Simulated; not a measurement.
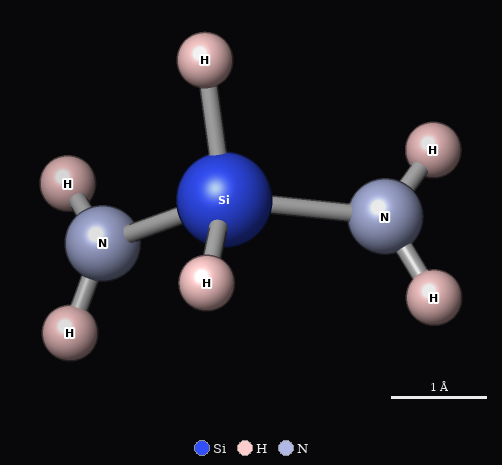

Figure 1. The structure as given in the input (ball-and-stick view, seen at a tilt). Bond lengths as drawn: H–N 1.01 Å, H–Si 1.50 Å and N–Si 1.76 Å.

## Run report: SiN₂H₆, molecular dynamics (part 1 of 3)

SiN₂H₆, computed with RKS PBE0-D4/6-31G.

It belongs to a series of runs on one base structure; here: dynamics from the start.

Log
```
Engine: dft, x86_64-unknown-linux-gnu
Functional definition: PBE0
  parameter a = 0.25
  parameter kappa = 0.804
  parameter beta = 0.06672455060314922
  exchange = (1 - a)*pbe_x(kappa = kappa, mu = beta*pi^2/3) + a*exact_x
  correlation = pbe_c(beta = beta)
634 factors; integrals over basis functions are off by at most 1.7e-4 eV
mean field evaluation 1: about -10938.4979 eV, gradient 6.6e1 eV
mean field evaluation 2: about -10929.9219 eV, gradient 8.8e1 eV
mean field evaluation 4: about -10947.2115 eV, gradient 3.9e-1 eV
mean field evaluation 8: about -10947.2080 eV, gradient 5.2e-3 eV
mean field -10947.20795079 eV, -402.3024719076 hartree, gradient 1.7e-5 eV, S^2 0.000000; 0 other end points of the search recorded, 0 dependent functions left out
the calculation of the forces begins
reference -10947.20797481 eV, -402.3024727901 hartree; 17, 17 occupied and 26, 26 virtual orbitals, 634 factors
md step     0: t =     0.00 fs  T =  3000.0 K  F+E_penalty+E_count = -10947.31963685 eV  E_kin = 2.714460 eV  conserved = -10944.60517687 eV  (21 SCF iters)
these checks for a lower state are left out or cut short: starts, cluster_reference, orbital_swaps, neighbouring_geometries, increment
634 factors; integrals over basis functions are off by at most 1.8e-4 eV
mean field evaluation 16: about -10946.8962 eV, gradient 7.7e-2 eV
mean field -10946.89623762 eV, -402.2910166597 hartree, gradient 6.9e-5 eV, S^2 0.000000; 0 other end points of the search recorded, 0 dependent functions left out
the calculation of the forces begins
reference -10946.89626140 eV, -402.2910175337 hartree; 17, 17 occupied and 26, 26 virtual orbitals, 634 factors
md step     1: t =     1.00 fs  T =  2683.3 K  F+E_penalty+E_count = -10947.00838653 eV  E_kin = 2.427911 eV  conserved = -10944.58047570 eV  (22 SCF iters, 5 dispersion substeps)
[... from here on the SCF iterations and repeated set-up lines of each step are left out, up to the last step ...]
md step     2: t =     2.00 fs  T =  2103.2 K  F+E_penalty+E_count = -10946.45113810 eV  E_kin = 1.903000 eV  conserved = -10944.54813846 eV  (22 SCF iters, 5 dispersion substeps)
md step     3: t =     3.00 fs  T =  1674.1 K  F+E_penalty+E_count = -10946.07707249 eV  E_kin = 1.514743 eV  conserved = -10944.56232945 eV  (22 SCF iters, 5 dispersion substeps)
md step     4: t =     4.00 fs  T =  1326.5 K  F+E_penalty+E_count = -10945.75703857 eV  E_kin = 1.200216 eV  conserved = -10944.55682220 eV  (22 SCF iters, 5 dispersion substeps)
md step     5: t =     5.00 fs  T =  1073.1 K  F+E_penalty+E_count = -10945.52103958 eV  E_kin = 0.971003 eV  conserved = -10944.55003618 eV  (22 SCF iters, 5 dispersion substeps)
md step     6: t =     6.00 fs  T =  1008.7 K  F+E_penalty+E_count = -10945.46131840 eV  E_kin = 0.912648 eV  conserved = -10944.54867076 eV  (23 SCF iters, 5 dispersion substeps)
md step     7: t =     7.00 fs  T =  1150.6 K  F+E_penalty+E_count = -10945.59341571 eV  E_kin = 1.041057 eV  conserved = -10944.55235899 eV  (23 SCF iters, 5 dispersion substeps)
md step     8: t =     8.00 fs  T =  1415.5 K  F+E_penalty+E_count = -10945.84548026 eV  E_kin = 1.280786 eV  conserved = -10944.56469442 eV  (22 SCF iters, 5 dispersion substeps)
md step     9: t =     9.00 fs  T =  1590.4 K  F+E_penalty+E_count = -10946.02091541 eV  E_kin = 1.438997 eV  conserved = -10944.58191818 eV  (22 SCF iters, 5 dispersion substeps)
md step    10: t =    10.00 fs  T =  1465.3 K  F+E_penalty+E_count = -10945.89809496 eV  E_kin = 1.325822 eV  conserved = -10944.57227321 eV  (22 SCF iters, 5 dispersion substeps)
md step    11: t =    11.00 fs  T =  1198.6 K  F+E_penalty+E_count = -10945.63358578 eV  E_kin = 1.084475 eV  conserved = -10944.54911120 eV  (22 SCF iters, 5 dispersion substeps)
md step    12: t =    12.00 fs  T =  1041.3 K  F+E_penalty+E_count = -10945.50710901 eV  E_kin = 0.942191 eV  conserved = -10944.56491840 eV  (23 SCF iters, 5 dispersion substeps)
md step    13: t =    13.00 fs  T =   910.6 K  F+E_penalty+E_count = -10945.38088125 eV  E_kin = 0.823932 eV  conserved = -10944.55694916 eV  (22 SCF iters, 5 dispersion substeps)
md step    14: t =    14.00 fs  T =   875.3 K  F+E_penalty+E_count = -10945.33739894 eV  E_kin = 0.791994 eV  conserved = -10944.54540449 eV  (22 SCF iters, 5 dispersion substeps)
md step    15: t =    15.00 fs  T =  1095.1 K  F+E_penalty+E_count = -10945.53938796 eV  E_kin = 0.990843 eV  conserved = -10944.54854488 eV  (22 SCF iters, 5 dispersion substeps)
md step    16: t =    16.00 fs  T =  1527.3 K  F+E_penalty+E_count = -10945.94435272 eV  E_kin = 1.381911 eV  conserved = -10944.56244144 eV  (22 SCF iters, 5 dispersion substeps)
md step    17: t =    17.00 fs  T =  1935.3 K  F+E_penalty+E_count = -10946.33274430 eV  E_kin = 1.751057 eV  conserved = -10944.58168749 eV  (22 SCF iters, 5 dispersion substeps)
md step    18: t =    18.00 fs  T =  2029.0 K  F+E_penalty+E_count = -10946.42346761 eV  E_kin = 1.835839 eV  conserved = -10944.58762876 eV  (23 SCF iters, 5 dispersion substeps)
md step    19: t =    19.00 fs  T =  1814.9 K  F+E_penalty+E_count = -10946.19406346 eV  E_kin = 1.642124 eV  conserved = -10944.55193975 eV  (22 SCF iters, 5 dispersion substeps)
md step    20: t =    20.00 fs  T =  1747.5 K  F+E_penalty+E_count = -10946.13248158 eV  E_kin = 1.581212 eV  conserved = -10944.55126970 eV  (22 SCF iters, 5 dispersion substeps)
md step    21: t =    21.00 fs  T =  1846.6 K  F+E_penalty+E_count = -10946.25392789 eV  E_kin = 1.670808 eV  conserved = -10944.58312024 eV  (23 SCF iters, 5 dispersion substeps)
md step    22: t =    22.00 fs  T =  1720.0 K  F+E_penalty+E_count = -10946.13010060 eV  E_kin = 1.556268 eV  conserved = -10944.57383294 eV  (23 SCF iters, 5 dispersion substeps)
md step    23: t =    23.00 fs  T =  1401.8 K  F+E_penalty+E_count = -10945.82481884 eV  E_kin = 1.268411 eV  conserved = -10944.55640794 eV  (23 SCF iters, 5 dispersion substeps)
md step    24: t =    24.00 fs  T =  1140.8 K  F+E_penalty+E_count = -10945.57938151 eV  E_kin = 1.032199 eV  conserved = -10944.54718249 eV  (23 SCF iters, 5 dispersion substeps)
md step    25: t =    25.00 fs  T =  1085.8 K  F+E_penalty+E_count = -10945.53067706 eV  E_kin = 0.982431 eV  conserved = -10944.54824647 eV  (23 SCF iters, 5 dispersion substeps)
md step    26: t =    26.00 fs  T =  1215.9 K  F+E_penalty+E_count = -10945.65929475 eV  E_kin = 1.100179 eV  conserved = -10944.55911566 eV  (23 SCF iters, 5 dispersion substeps)
md step    27: t =    27.00 fs  T =  1353.9 K  F+E_penalty+E_count = -10945.80092774 eV  E_kin = 1.225069 eV  conserved = -10944.57585874 eV  (23 SCF iters, 5 dispersion substeps)
md step    28: t =    28.00 fs  T =  1300.2 K  F+E_penalty+E_count = -10945.74830097 eV  E_kin = 1.176426 eV  conserved = -10944.57187543 eV  (23 SCF iters, 5 dispersion substeps)
md step    29: t =    29.00 fs  T =  1215.0 K  F+E_penalty+E_count = -10945.63892105 eV  E_kin = 1.099339 eV  conserved = -10944.53958219 eV  (22 SCF iters, 5 dispersion substeps)
md step    30: t =    30.00 fs  T =  1444.3 K  F+E_penalty+E_count = -10945.87126672 eV  E_kin = 1.306812 eV  conserved = -10944.56445519 eV  (22 SCF iters, 5 dispersion substeps)
md step    31: t =    31.00 fs  T =  1738.1 K  F+E_penalty+E_count = -10946.15488167 eV  E_kin = 1.572697 eV  conserved = -10944.58218470 eV  (22 SCF iters, 5 dispersion substeps)
md step    32: t =    32.00 fs  T =  1781.5 K  F+E_penalty+E_count = -10946.18675012 eV  E_kin = 1.611960 eV  conserved = -10944.57478975 eV  (22 SCF iters, 5 dispersion substeps)
md step    33: t =    33.00 fs  T =  1621.4 K  F+E_penalty+E_count = -10946.03145442 eV  E_kin = 1.467109 eV  conserved = -10944.56434540 eV  (22 SCF iters, 5 dispersion substeps)
md step    34: t =    34.00 fs  T =  1422.4 K  F+E_penalty+E_count = -10945.84175263 eV  E_kin = 1.287026 eV  conserved = -10944.55472685 eV  (22 SCF iters, 5 dispersion substeps)
md step    35: t =    35.00 fs  T =  1335.6 K  F+E_penalty+E_count = -10945.76015369 eV  E_kin = 1.208472 eV  conserved = -10944.55168201 eV  (22 SCF iters, 5 dispersion substeps)
md step    36: t =    36.00 fs  T =  1381.0 K  F+E_penalty+E_count = -10945.81599351 eV  E_kin = 1.249591 eV  conserved = -10944.56640205 eV  (22 SCF iters, 5 dispersion substeps)
md step    37: t =    37.00 fs  T =  1391.6 K  F+E_penalty+E_count = -10945.82619848 eV  E_kin = 1.259111 eV  conserved = -10944.56708785 eV  (22 SCF iters, 5 dispersion substeps)
md step    38: t =    38.00 fs  T =  1460.4 K  F+E_penalty+E_count = -10945.86072038 eV  E_kin = 1.321425 eV  conserved = -10944.53929544 eV  (23 SCF iters, 5 dispersion substeps)
md step    39: t =    39.00 fs  T =  1765.5 K  F+E_penalty+E_count = -10946.18203734 eV  E_kin = 1.597496 eV  conserved = -10944.58454123 eV  (22 SCF iters, 5 dispersion substeps)
md step    40: t =    40.00 fs  T =  1854.5 K  F+E_penalty+E_count = -10946.26259036 eV  E_kin = 1.678013 eV  conserved = -10944.58457773 eV  (22 SCF iters, 5 dispersion substeps)
md step    41: t =    41.00 fs  T =  1606.0 K  F+E_penalty+E_count = -10946.01589773 eV  E_kin = 1.453165 eV  conserved = -10944.56273264 eV  (22 SCF iters, 5 dispersion substeps)
md step    42: t =    42.00 fs  T =  1303.6 K  F+E_penalty+E_count = -10945.73464532 eV  E_kin = 1.179550 eV  conserved = -10944.55509508 eV  (22 SCF iters, 5 dispersion substeps)
md step    43: t =    43.00 fs  T =  1102.1 K  F+E_penalty+E_count = -10945.55295096 eV  E_kin = 0.997169 eV  conserved = -10944.55578243 eV  (23 SCF iters, 5 dispersion substeps)
md step    44: t =    44.00 fs  T =  1016.2 K  F+E_penalty+E_count = -10945.47698737 eV  E_kin = 0.919511 eV  conserved = -10944.55747660 eV  (24 SCF iters, 5 dispersion substeps)
md step    45: t =    45.00 fs  T =  1014.1 K  F+E_penalty+E_count = -10945.48213006 eV  E_kin = 0.917558 eV  conserved = -10944.56457195 eV  (22 SCF iters, 5 dispersion substeps)
md step    46: t =    46.00 fs  T =   993.8 K  F+E_penalty+E_count = -10945.47131543 eV  E_kin = 0.899236 eV  conserved = -10944.57207973 eV  (22 SCF iters, 5 dispersion substeps)
md step    47: t =    47.00 fs  T =  1003.6 K  F+E_penalty+E_count = -10945.44382883 eV  E_kin = 0.908044 eV  conserved = -10944.53578531 eV  (22 SCF iters, 5 dispersion substeps)
md step    48: t =    48.00 fs  T =  1427.1 K  F+E_penalty+E_count = -10945.85635115 eV  E_kin = 1.291266 eV  conserved = -10944.56508494 eV  (22 SCF iters, 5 dispersion substeps)
md step    49: t =    49.00 fs  T =  1911.6 K  F+E_penalty+E_count = -10946.33440171 eV  E_kin = 1.729634 eV  conserved = -10944.60476748 eV  (22 SCF iters, 5 dispersion substeps)
md step    50: t =    50.00 fs  T =  1889.7 K  F+E_penalty+E_count = -10946.29185887 eV  E_kin = 1.709820 eV  conserved = -10944.58203849 eV  (22 SCF iters, 5 dispersion substeps)
md step    51: t =    51.00 fs  T =  1579.0 K  F+E_penalty+E_count = -10945.98447911 eV  E_kin = 1.428739 eV  conserved = -10944.55573977 eV  (22 SCF iters, 5 dispersion substeps)
md step    52: t =    52.00 fs  T =  1390.3 K  F+E_penalty+E_count = -10945.80380107 eV  E_kin = 1.257995 eV  conserved = -10944.54580602 eV  (22 SCF iters, 5 dispersion substeps)
md step    53: t =    53.00 fs  T =  1490.7 K  F+E_penalty+E_count = -10945.90208966 eV  E_kin = 1.348783 eV  conserved = -10944.55330651 eV  (22 SCF iters, 5 dispersion substeps)
md step    54: t =    54.00 fs  T =  1768.7 K  F+E_penalty+E_count = -10946.16880235 eV  E_kin = 1.600333 eV  conserved = -10944.56846922 eV  (22 SCF iters, 5 dispersion substeps)
md step    55: t =    55.00 fs  T =  1948.4 K  F+E_penalty+E_count = -10946.35418471 eV  E_kin = 1.762957 eV  conserved = -10944.59122725 eV  (22 SCF iters, 5 dispersion substeps)
md step    56: t =    56.00 fs  T =  1742.9 K  F+E_penalty+E_count = -10946.15713483 eV  E_kin = 1.576976 eV  conserved = -10944.58015843 eV  (26 SCF iters, 5 dispersion substeps)
md step    57: t =    57.00 fs  T =  1435.5 K  F+E_penalty+E_count = -10945.83126617 eV  E_kin = 1.298829 eV  conserved = -10944.53243679 eV  (22 SCF iters, 5 dispersion substeps)
md step    58: t =    58.00 fs  T =  1482.5 K  F+E_penalty+E_count = -10945.91805324 eV  E_kin = 1.341380 eV  conserved = -10944.57667371 eV  (22 SCF iters, 5 dispersion substeps)
md step    59: t =    59.00 fs  T =  1501.4 K  F+E_penalty+E_count = -10945.93205058 eV  E_kin = 1.358458 eV  conserved = -10944.57359236 eV  (24 SCF iters, 5 dispersion substeps)
md step    60: t =    60.00 fs  T =  1356.5 K  F+E_penalty+E_count = -10945.78971280 eV  E_kin = 1.227417 eV  conserved = -10944.56229629 eV  (22 SCF iters, 5 dispersion substeps)
md step    61: t =    61.00 fs  T =  1212.7 K  F+E_penalty+E_count = -10945.65223353 eV  E_kin = 1.097242 eV  conserved = -10944.55499163 eV  (22 SCF iters, 5 dispersion substeps)
md step    62: t =    62.00 fs  T =  1215.8 K  F+E_penalty+E_count = -10945.64605480 eV  E_kin = 1.100048 eV  conserved = -10944.54600686 eV  (22 SCF iters, 5 dispersion substeps)
md step    63: t =    63.00 fs  T =  1485.3 K  F+E_penalty+E_count = -10945.89531247 eV  E_kin = 1.343973 eV  conserved = -10944.55133901 eV  (22 SCF iters, 5 dispersion substeps)
md step    64: t =    64.00 fs  T =  1911.6 K  F+E_penalty+E_count = -10946.30767847 eV  E_kin = 1.729685 eV  conserved = -10944.57799304 eV  (23 SCF iters, 5 dispersion substeps)
md step    65: t =    65.00 fs  T =  2103.6 K  F+E_penalty+E_count = -10946.50002494 eV  E_kin = 1.903393 eV  conserved = -10944.59663232 eV  (25 SCF iters, 5 dispersion substeps)
md step    66: t =    66.00 fs  T =  1843.2 K  F+E_penalty+E_count = -10946.24036594 eV  E_kin = 1.667770 eV  conserved = -10944.57259577 eV  (22 SCF iters, 5 dispersion substeps)
md step    67: t =    67.00 fs  T =  1426.3 K  F+E_penalty+E_count = -10945.84696993 eV  E_kin = 1.290555 eV  conserved = -10944.55641526 eV  (22 SCF iters, 5 dispersion substeps)
md step    68: t =    68.00 fs  T =  1159.6 K  F+E_penalty+E_count = -10945.60128014 eV  E_kin = 1.049241 eV  conserved = -10944.55203913 eV  (22 SCF iters, 5 dispersion substeps)
md step    69: t =    69.00 fs  T =  1110.0 K  F+E_penalty+E_count = -10945.56100516 eV  E_kin = 1.004388 eV  conserved = -10944.55661687 eV  (22 SCF iters, 5 dispersion substeps)
md step    70: t =    70.00 fs  T =  1198.1 K  F+E_penalty+E_count = -10945.64697187 eV  E_kin = 1.084075 eV  conserved = -10944.56289639 eV  (23 SCF iters, 5 dispersion substeps)
md step    71: t =    71.00 fs  T =  1323.6 K  F+E_penalty+E_count = -10945.75991355 eV  E_kin = 1.197586 eV  conserved = -10944.56232785 eV  (22 SCF iters, 5 dispersion substeps)
md step    72: t =    72.00 fs  T =  1471.5 K  F+E_penalty+E_count = -10945.89311558 eV  E_kin = 1.331464 eV  conserved = -10944.56165181 eV  (23 SCF iters, 5 dispersion substeps)
md step    73: t =    73.00 fs  T =  1616.4 K  F+E_penalty+E_count = -10946.03479356 eV  E_kin = 1.462585 eV  conserved = -10944.57220819 eV  (23 SCF iters, 5 dispersion substeps)
md step    74: t =    74.00 fs  T =  1605.1 K  F+E_penalty+E_count = -10946.03271851 eV  E_kin = 1.452282 eV  conserved = -10944.58043679 eV  (23 SCF iters, 5 dispersion substeps)
md step    75: t =    75.00 fs  T =  1387.3 K  F+E_penalty+E_count = -10945.81598476 eV  E_kin = 1.255265 eV  conserved = -10944.56072006 eV  (22 SCF iters, 5 dispersion substeps)
md step    76: t =    76.00 fs  T =  1153.9 K  F+E_penalty+E_count = -10945.61582541 eV  E_kin = 1.044100 eV  conserved = -10944.57172578 eV  (22 SCF iters, 5 dispersion substeps)
md step    77: t =    77.00 fs  T =   855.6 K  F+E_penalty+E_count = -10945.33931974 eV  E_kin = 0.774139 eV  conserved = -10944.56518041 eV  (22 SCF iters, 5 dispersion substeps)
md step    78: t =    78.00 fs  T =   606.7 K  F+E_penalty+E_count = -10945.08667139 eV  E_kin = 0.548926 eV  conserved = -10944.53774519 eV  (23 SCF iters, 5 dispersion substeps)
md step    79: t =    79.00 fs  T =   730.0 K  F+E_penalty+E_count = -10945.20836917 eV  E_kin = 0.660506 eV  conserved = -10944.54786328 eV  (22 SCF iters, 5 dispersion substeps)
md step    80: t =    80.00 fs  T =  1135.6 K  F+E_penalty+E_count = -10945.58919059 eV  E_kin = 1.027497 eV  conserved = -10944.56169317 eV  (23 SCF iters, 5 dispersion substeps)
md step    81: t =    81.00 fs  T =  1583.1 K  F+E_penalty+E_count = -10946.00118891 eV  E_kin = 1.432413 eV  conserved = -10944.56877626 eV  (23 SCF iters, 5 dispersion substeps)
```

The PBE0-D4/6-31G dynamics run behind this (9 atoms in its input) took 2.4 min of wall time on one thread of AMD EPYC 9R45 (Zen 5), with a peak memory of 0.12 GiB. Launch command: `dft run input.yaml --threads 1 --pin off --max-ram 2048MiB --backend cpu --events-out ev --progress --plain --runs-dir out`. The host was shared, so the time is rough. The program was a development build.
